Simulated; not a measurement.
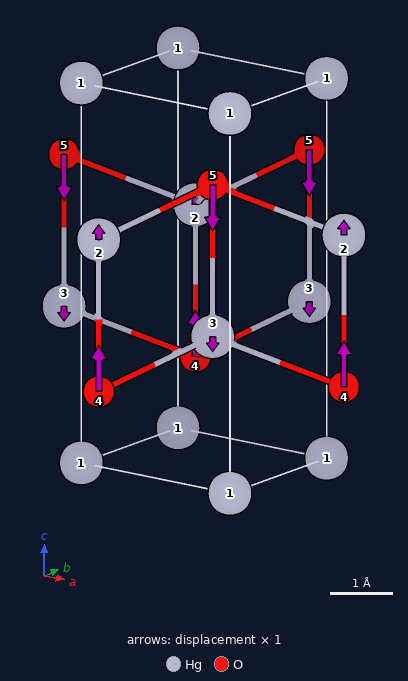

This is a relaxation of solid Hg$_{3}$O$_{2}$ (built on the A-type sesquioxide_164 type) (coarse preliminary run). The starting structure is drawn; purple arrows show the displacements (the part carried along by the change of the cell is left out), at their true length.

A ball-and-stick model of the cell of the calculation, seen slightly off an axis.

Case: anti-A-type sesquioxide type (P-3m1, No. 164).

Method: DFT PBE, scalar-relativistic, plane waves, PAW. Settings: plane-wave cutoff 420 eV; k-point mesh 6 × 6 × 4; occupations gaussian; smearing width 0.1 eV; no spin polarisation; cell and atoms relaxed; force threshold 0.04 eV/Å; at most 70 steps.

Question: Atoms of which element are displaced furthest, and by how much?

Answer: Oxygen: up to 0.78 Å, against 0.26 Å for mercury.

Question: Describe the change and its energy.

Answer: The largest moves relative to the cell, 0.78 Å, are those of O4 and O5. O5 goes along −c. Largest moves by element: O 0.78 Å, Hg 0.26 Å. The volume changes by +13.4 %, with a = b 4.032 → 3.846 Å (−4.6 %), c 6.273 → 7.817 Å (+24.6 %). Among the contacts that change: Hg2–O5 2.428 → 2.228 Å, Hg2–O4 2.509 → 2.607 Å. Among the angles between lasting bonds that change: Hg3–O4–Hg3 112.3° → 119.3°, O4–Hg3–O4 112.3° → 119.3°. The space group stays P-3m1 (No. 164). After 10 accepted moves (13 points after the start) the energy has fallen by 219 meV per atom. Largest force component: 0.73 eV/Å at the start, 0.0079 eV/Å at the end. The pressure goes from 1.09 to 0.24 GPa. At 3 points the geometry stayed and the basis and grid were re-selected for the new cell (energy shift of 12.5 meV per atom at most each time). Cost: 43 s on 1 thread of Intel(R) Xeon(R) 6975P-C (Granite Rapids) (shared host), peak memory 0.43 GiB.
